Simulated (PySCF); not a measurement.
Consider C$_{6}$H$_{15}$NSi$_{2}$.

The calculation's input:

```
{"job": {"kind": "nmr", "xc": "PBE0", "basis": "pcSseg-1"}, "charge": 0, "multiplicity": 1}
Si     2.172447    -1.546423     0.526176
C      0.616820    -0.655918     1.170440
C     -0.067952     0.316641     0.206839
N     -0.847629    -0.247607    -0.874494
C     -1.874482    -1.235960    -0.672852
C     -0.645856    -1.544000    -1.440627
C     -0.995927     1.346829     0.897623
C     -0.700203     2.581634     0.029282
Si     0.869123     1.752759    -0.670466
H      2.504878    -1.084085    -0.823519
H      3.300074    -1.266256     1.418697
H      1.952591    -2.999316     0.507852
H      0.912305    -0.068937     2.042808
H     -0.114466    -1.383302     1.538133
H     -2.804762    -1.053355    -1.195862
H     -1.996642    -1.692367     0.304329
H      0.072252    -2.225002    -0.997412
H     -0.687061    -1.586608    -2.522044
H     -0.686451     1.514508     1.928948
H     -2.043837     1.043099     0.898608
H     -1.475088     2.739224    -0.716626
H     -0.596003     3.502424     0.598202
H      1.010282     1.620052    -2.114356
H      2.113851     2.191729    -0.032122
```

Run with:

```sh
OMP_NUM_THREADS=1 python probes_run.py task.json out
```

Geometry: GFN2-xTB.

All numbers below come from PBE0/pcSseg-1, SCF density, gas phase, non-relativistic (PySCF 2.14.0).

What will maps of the electron density and electron localisation function show?

C–H (1.09 Å): the density is about 1.9 e/Å³ at the midpoint; the ELF climbs to about 1 towards the hydrogen, as it does in any bond to H: an ordinary covalent bond to hydrogen.
C–C (1.53 Å): the density is about 1.6 e/Å³ at the midpoint; the ELF peaks at about 0.95 between the atoms, as expected for localised, covalent bonding.

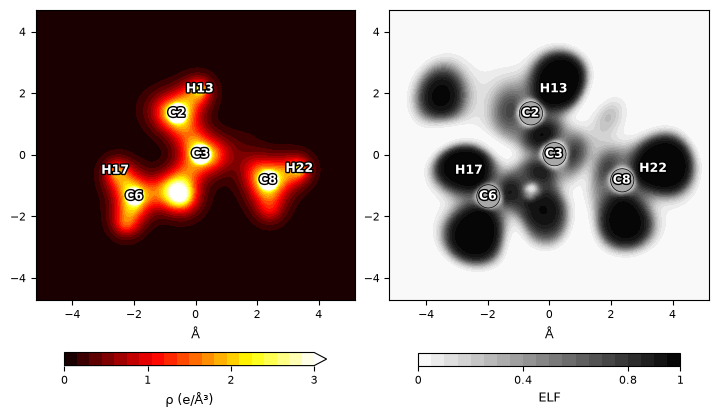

Computed electron density and electron localisation function on the plane of atoms C3, C2 and H13, in this order. Grey discs cover the atomic cores in the ELF map. 

The PBE0/pcSseg-1 NMR shielding run behind this (24 atoms in its input) needed 2 min of wall time on one thread of Arm Neoverse N1, with a peak memory of 1.1 GiB. The host was shared, so the time is rough.
